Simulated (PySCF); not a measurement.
# C2: geometry relaxation

- system: C2, SMILES [C]#[C]
- method: PBE0/ANO-RCC-MB, RKS, sfX2C (PySCF 2.14.0)

The geometry comes from this level: PBE0-D4/def2-TZVP symmetrised. Figures and captions count atoms from 1; the log counts them from 0 in places.

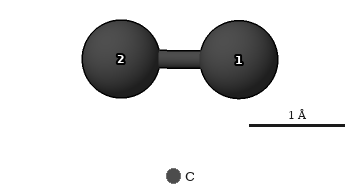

**Figure 1.** The starting structure (ball-and-stick view, seen on its broad side; atoms are numbered from 1 in the order of the input).

Input file (job.py):
```python
import numpy
from pyscf import gto, dft, symm
from pyscf.hessian import thermo
from pyscf.geomopt.geometric_solver import kernel as optimise

mol = gto.M(
    atom=[
    ('C', (0.000000, 0.000000, -0.623080)),
    ('C', (0.000000, 0.000000, 0.623080)),
],
    basis='ano-rcc-mb',
    max_memory=1860,
    charge=0,
    verbose=3,
)

mf = dft.RKS(mol, xc='pbe0')
mf = mf.x2c()
mf.grids.level = 4
mf.conv_tol = 1e-10
converged, mol_eq = optimise(mf, maxsteps=60, convergence_set='GAU_TIGHT')
print('converged:', converged)
print(mol_eq.tostring())

mf.reset(mol_eq)
mol = mol_eq
mf.kernel()
if not mf.converged:
    mf = mf.newton().run(mf.mo_coeff, mf.mo_occ)
e_tot = mf.e_tot
print('E = %.10f Eh' % e_tot)
hess = mf.Hessian().kernel()
modes = thermo.harmonic_analysis(mol, hess)
print('frequencies (1/cm)', numpy.round(modes['freq_wavenumber'], 1))
symm.geom.TOLERANCE = 1e-3  # for the symmetry number
th = thermo.thermo(mf, modes['freq_au'], 298.15, 101325)
thermo.dump_thermo(mol, th)
```

Command:
```bash
OMP_NUM_THREADS=1 python job.py
```

Output:
```
#|     Arguments passed to driver run_optimizer():      |#
convergence_set           GAU_TIGHT
customengine              <pyscf.geomopt.geometric_solver.PySCFEngine object>
maxiter                   60
----------------------------------------------------------
Custom engine selected.
Bonds will be generated from interatomic distances less than 1.20 times sum of covalent radii
6 internal coordinates being used (instead of 6 Cartesians)
Internal coordinate system (atoms numbered from 1):
Distance 1-2
Translation-X 1-2
Translation-Y 1-2
Translation-Z 1-2
Rotation-A 1-2
Rotation-B 1-2
Rotation-C 1-2
<class 'geometric.internal.Distance'> : 1
<class 'geometric.internal.TranslationX'> : 1
<class 'geometric.internal.TranslationY'> : 1
<class 'geometric.internal.TranslationZ'> : 1
<class 'geometric.internal.RotationA'> : 1
<class 'geometric.internal.RotationB'> : 1
<class 'geometric.internal.RotationC'> : 1
> ===== Optimization Info: ====
> Job type: Energy minimization
> Maximum number of optimization cycles: 60
> Initial / maximum trust radius (Angstrom): 0.100 / 0.300
> Convergence Criteria:
> Will converge when all 5 criteria are reached:
>  |Delta-E| < 1.00e-06
>  RMS-Grad  < 1.00e-05
>  Max-Grad  < 1.50e-05
>  RMS-Disp  < 4.00e-05
>  Max-Disp  < 6.00e-05
> === End Optimization Info ===

Geometry optimization cycle 1
Cartesian coordinates (Angstrom)
 Atom        New coordinates             dX        dY        dZ
   C   0.000000   0.000000  -0.623080    0.000000  0.000000  0.000000
   C   0.000000   0.000000   0.623080    0.000000  0.000000  0.000000

WARN: Mole.unit (angstrom) is changed to Bohr

converged SCF energy = -75.7637606038543
--------------- sfX2C1eRKS_Scanner gradients ---------------
         x                y                z
0 C     0.0000000000     0.0000000000     0.1245520456
1 C    -0.0000000000    -0.0000000000    -0.1245520456
----------------------------------------------
cycle 1: E = -75.7637606039  dE = -75.7638  norm(grad) = 0.176143
Step    0 : Gradient = 1.246e-01/1.246e-01 (rms/max) Energy = -75.7637606039
Hessian Eigenvalues: 5.00000e-02 5.00000e-02 5.00000e-02 ... 5.00000e-02 5.00000e-02 8.46719e-01

Geometry optimization cycle 2
Cartesian coordinates (Angstrom)
 Atom        New coordinates             dX        dY        dZ
   C  -0.000000  -0.000000  -0.662001   -0.000000 -0.000000 -0.038921
   C   0.000000   0.000000   0.662001    0.000000  0.000000  0.038921
converged SCF energy = -75.7720166494963
--------------- sfX2C1eRKS_Scanner gradients ---------------
         x                y                z
0 C     0.0000000000    -0.0000000000    -0.0029414979
1 C    -0.0000000000     0.0000000000     0.0029414979
----------------------------------------------
cycle 2: E = -75.7720166495  dE = -0.00825605  norm(grad) = 0.00415991
Step    1 : Displace = 3.892e-02/3.892e-02 (rms/max) Trust = 1.000e-01 (=) Grad = 2.941e-03/2.941e-03 (rms/max) E (change) = -75.7720166495 (-8.256e-03) Quality = 0.901
Hessian Eigenvalues: 5.00000e-02 5.00000e-02 5.00000e-02 ... 5.00000e-02 5.00000e-02 8.66716e-01

Geometry optimization cycle 3
Cartesian coordinates (Angstrom)
 Atom        New coordinates             dX        dY        dZ
   C  -0.000000   0.000000  -0.661103   -0.000000  0.000000  0.000898
   C   0.000000  -0.000000   0.661103    0.000000 -0.000000 -0.000898
converged SCF energy = -75.7720226622996
--------------- sfX2C1eRKS_Scanner gradients ---------------
         x                y                z
0 C     0.0000000000     0.0000000000    -0.0005977936
1 C    -0.0000000000    -0.0000000000     0.0005977936
----------------------------------------------
cycle 3: E = -75.7720226623  dE = -6.0128e-06  norm(grad) = 0.000845408
Step    2 : Displace = 8.980e-04/8.980e-04 (rms/max) Trust = 1.414e-01 (+) Grad = 5.978e-04/5.978e-04 (rms/max) E (change) = -75.7720226623 (-6.013e-06) Quality = 1.205
Hessian Eigenvalues: 5.00000e-02 5.00000e-02 5.00000e-02 ... 5.00000e-02 5.00000e-02 6.90575e-01

Geometry optimization cycle 4
Cartesian coordinates (Angstrom)
 Atom        New coordinates             dX        dY        dZ
   C  -0.000000  -0.000000  -0.660874   -0.000000 -0.000000  0.000229
   C   0.000000   0.000000   0.660874    0.000000  0.000000 -0.000229
converged SCF energy = -75.7720229193341
--------------- sfX2C1eRKS_Scanner gradients ---------------
         x                y                z
0 C    -0.0000000000     0.0000000000     0.0000039855
1 C     0.0000000000    -0.0000000000    -0.0000039855
----------------------------------------------
cycle 4: E = -75.7720229193  dE = -2.57035e-07  norm(grad) = 5.63636e-06
Step    3 : Displace = 2.290e-04/2.290e-04 (rms/max) Trust = 2.000e-01 (+) Grad = 3.986e-06/3.986e-06 (rms/max) E (change) = -75.7720229193 (-2.570e-07) Quality = 0.993
Hessian Eigenvalues: 5.00000e-02 5.00000e-02 5.00000e-02 ... 5.00000e-02 5.00000e-02 6.95179e-01

Geometry optimization cycle 5
Cartesian coordinates (Angstrom)
 Atom        New coordinates             dX        dY        dZ
   C   0.000000  -0.000000  -0.660875    0.000000 -0.000000 -0.000002
   C  -0.000000   0.000000   0.660875   -0.000000  0.000000  0.000002
converged SCF energy = -75.7720229193006
--------------- sfX2C1eRKS_Scanner gradients ---------------
         x                y                z
0 C     0.0000000000     0.0000000000     0.0000000007
1 C    -0.0000000000    -0.0000000000    -0.0000000007
----------------------------------------------
cycle 5: E = -75.7720229193  dE = 3.34808e-11  norm(grad) = 1.05366e-09
```

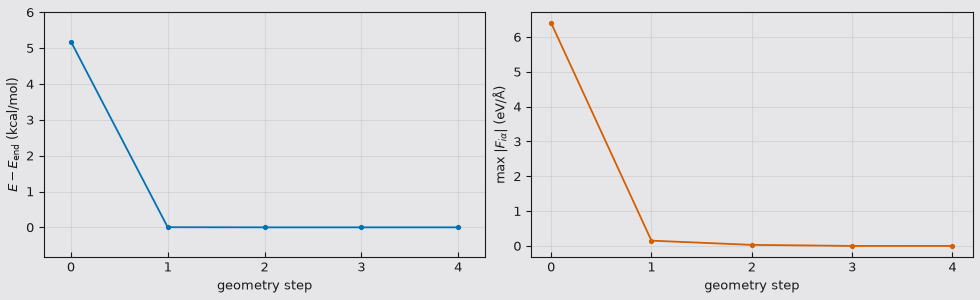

**Figure 2.** Progress of the relaxation, step by step (steps are counted from 0).

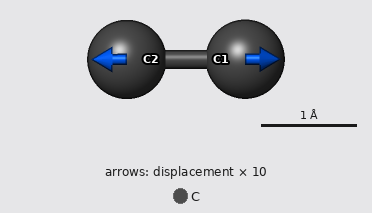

**Figure 3.** The starting structure with the displacements as blue arrows, magnified 10 times (ball-and-stick view, seen at a tilt). The two geometries are laid on each other by the best rigid fit. The largest moves after the best rigid fit, 0.038 Å, are those of C1 and C2. Distances before and after: C1–C2 1.246 → 1.322 Å. After 4 geometry steps the energy has fallen by 5.18 kcal/mol. The largest force component goes from 6.4 to under 0.0001 eV/Å. (Atoms are counted from 1 in the order of the input.)

```
Step    4 : Displace = 1.517e-06/1.517e-06 (rms/max) Trust = 2.828e-01 (+) Grad = 7.450e-10/7.453e-10 (rms/max) E (change) = -75.7720229193 (+3.348e-11) Quality = -2.931
Hessian Eigenvalues: 5.00000e-02 5.00000e-02 5.00000e-02 ... 5.00000e-02 5.00000e-02 6.95179e-01
Converged! =D

converged: True
C           0.00000000       -0.00000000       -0.66087538
C          -0.00000000        0.00000000        0.66087538
converged SCF energy = -75.772022919304
E = -75.7720229193 Eh
frequencies (1/cm) [1750.5]
temperature 298.1500 [K]
pressure 101325.00 [Pa]
Rotational constants [GHz] inf 48.16914 48.16914
Symmetry number 2
Zero-point energy (ZPE) 0.00399 [Eh]   10470.576 [J/mol]
                           tot       elec      trans        rot        vib
Entropy [J/mol/K]       191.366      0.000    148.393     42.956      0.017
Cv [J/mol/K]             20.913      0.000     12.472      8.314      0.127
Cp [J/mol/K]             29.228      0.000     20.786      8.314      0.127
Internal energy [J/mol]                      3718.434   2478.956  10475.067
Internal energy [Eh]   -75.76567  -75.77202
Enthalpy [J/mol]                             6197.391   2478.956  10475.067
Enthalpy [Eh]          -75.76473
Gibbs free energy [J/mol]                  -38045.968 -10328.429  10470.044
Gibbs free energy [Eh] -75.78646
```

Trajectory as extended XYZ (Å, eV, eV/Å), 5 frames, from step=0 to step=4:
```
2
Properties=species:S:1:pos:R:3:forces:R:3 step=0 energy=-2061.63695
C     0.0000    0.0000   -0.6231    0.0000   0.0000  -6.4047
C     0.0000    0.0000    0.6231    0.0000   0.0000   6.4047
2
Properties=species:S:1:pos:R:3:forces:R:3 step=1 energy=-2061.86161
C     0.0000    0.0000   -0.6620    0.0000   0.0000   0.1513
C     0.0000    0.0000    0.6620    0.0000   0.0000  -0.1513
2
Properties=species:S:1:pos:R:3:forces:R:3 step=2 energy=-2061.86178
C     0.0000    0.0000   -0.6611    0.0000   0.0000   0.0307
C     0.0000    0.0000    0.6611    0.0000   0.0000  -0.0307
2
Properties=species:S:1:pos:R:3:forces:R:3 step=3 energy=-2061.86178
C     0.0000    0.0000   -0.6609    0.0000   0.0000  -0.0002
C     0.0000    0.0000    0.6609    0.0000   0.0000   0.0002
2
Properties=species:S:1:pos:R:3:forces:R:3 step=4 energy=-2061.86178
C     0.0000    0.0000   -0.6609    0.0000   0.0000   0.0000
C     0.0000    0.0000    0.6609    0.0000   0.0000   0.0000
```

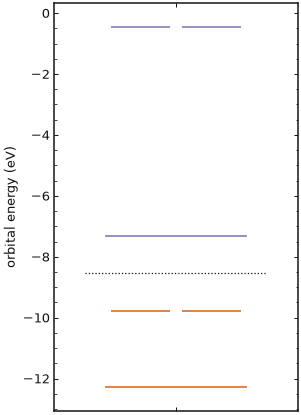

**Figure 4.** Orbital energies near the frontier; the dotted line parts filled from empty levels, and levels within 0.02 eV of each other stand side by side. Highest filled −9.77 eV, lowest empty −7.32 eV, 2.45 eV apart.

Key numbers:

- outcome: converged
- total energy: −75.772023 hartree
- basis functions: 10
- HOMO: −9.77 eV
- LUMO: −7.32 eV
- zero-point energy: 0.003988 hartree
- dipole moment: 0.00 D
- wavenumbers, lowest and highest: 1751 cm⁻¹
- hardware: 1 thread of Arm Neoverse V1, 24 GiB of memory available, shared host
- wall time: 13 s
- peak memory: 0.26 GiB
